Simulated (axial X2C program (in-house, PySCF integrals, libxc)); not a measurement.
FrNa⁺: relativistic diatomic calculation

System: FrNa⁺. The reference is closed-shell FrNa; the roots are the vertical energies to take an electron from it, which leaves states of FrNa⁺. The distance is the PBE0 minimum at charge 0.
Method: EOM-IP-CCSD, two-component X2C with atomic mean-field Coulomb and Gaunt terms, Fr dyall-cv3z, Na dyall-cv3z (cores contracted) (axial X2C program (in-house, PySCF integrals, libxc)).

## Input
```
{"zs": [87, 11], "q": 1, "bas": ["dyall-cv3z", "dyall-cv3z"], "r0": 3.78, "eom": "ip", "rq": 0, "thr": -2.0, "nmax": 95, "grid": [1, 0.96, 1.045, 0.92, 1.09, 1.15]}
```

The line is the task of a batch: nuclear charges, charge, bases, a first guess of the distance and further settings. This report covers the levels named above. The log is that of the reference distance 3.879 Å.

The run was one of a batch that the task file lists, launched with:
```bash
python <driver script> task.json out
```

## Log
```
two-component X2C + atomic mean field  HF
basis functions 253  fitting functions 1250  grid points 5090
iter        total energy     max residual
   1     -24435.834888319     1.66e+00
   2     -24436.055085630     6.67e-03
   3     -24436.056736553     3.62e-03
   4     -24436.056911349     1.12e-03
   5     -24436.056958027     1.99e-04
   6     -24436.056968874     7.24e-05
   7     -24436.056970299     1.92e-05
   8     -24436.056970444     5.53e-06
   9     -24436.056970455     2.73e-06
  10     -24436.056970456     1.03e-06
converged
one-electron -33531.52843708  Coulomb 9436.29155118  exact exchange -446.38687953  xc functional 0.00000000  nuclear repulsion 130.55493448  atomic mean-field constant -24.98813951
correlated 18  virtual 318  natural virtual 84  E(MP2) -0.438584254  MP2 remainder -0.074037097
iter   CCSD correlation   residual
   1     -0.378113965   1.36e-01
   2     -0.385343083   5.88e-02
   3     -0.385419410   1.86e-02
   4     -0.385177139   5.79e-03
   5     -0.385196744   1.69e-03
   6     -0.385183754   7.59e-04
   7     -0.385191595   3.06e-04
   8     -0.385191991   1.06e-04
   9     -0.385191104   4.24e-05
  10     -0.385191237   1.98e-05
  11     -0.385191129   9.68e-06
  12     -0.385191238   4.95e-06
  13     -0.385191249   1.73e-06
(T) -0.0065917903031754285  T1 0.0171  D1 0.0488  max T2 0.158
EOM-IP-CCSD roots
2*Omega      energy/Eh   energy/eV  one-particle weight
    1       0.15460360      4.2070      0.929
    1       0.25127258      6.8375      0.000
    1       0.25671668      6.9856      0.007
    1       0.29644513      8.0667      0.068
    3       0.25399155      6.9115      0.000
    3       0.36766806     10.0048      0.000
    3       0.38156718     10.3830      0.000
    5       0.36873151     10.0337      0.000
```

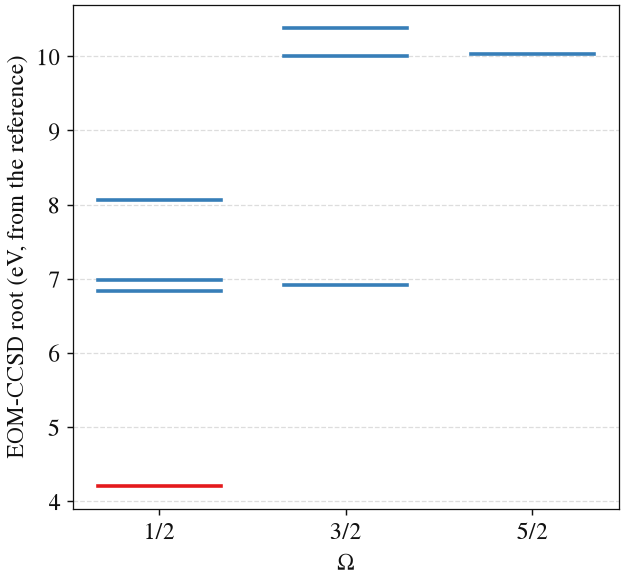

Fig. 1: EOM-CCSD roots by Ω at 3.88 Å; roots whose one-particle weight is under 0.8 have the second colour. The lowest has Ω = 1/2 and lies at 4.207 eV, with one-particle weight 0.93. 7 of the 8 roots are less well described at this level.

## Summary

| quantity | value |
| --- | --- |
| outcome | converged |
| HF energy of the reference FrNa | −24436.05697 hartree |
| MP2 energy of the reference FrNa | −24436.49555 hartree |
| CCSD energy of the reference FrNa (with the MP2 share of the virtual spinors left out of the coupled-cluster step) | −24436.51620 hartree |
| CCSD(T) energy of the reference FrNa | −24436.52279 hartree |
| T1 diagnostic (spinor form; for a closed shell √2 times the usual value) | 0.017 |
| hardware | 1 thread of Arm Neoverse N1, 54 GiB of memory available, shared host |
| wall time | 27 s |
| peak memory | 1.1 GiB |
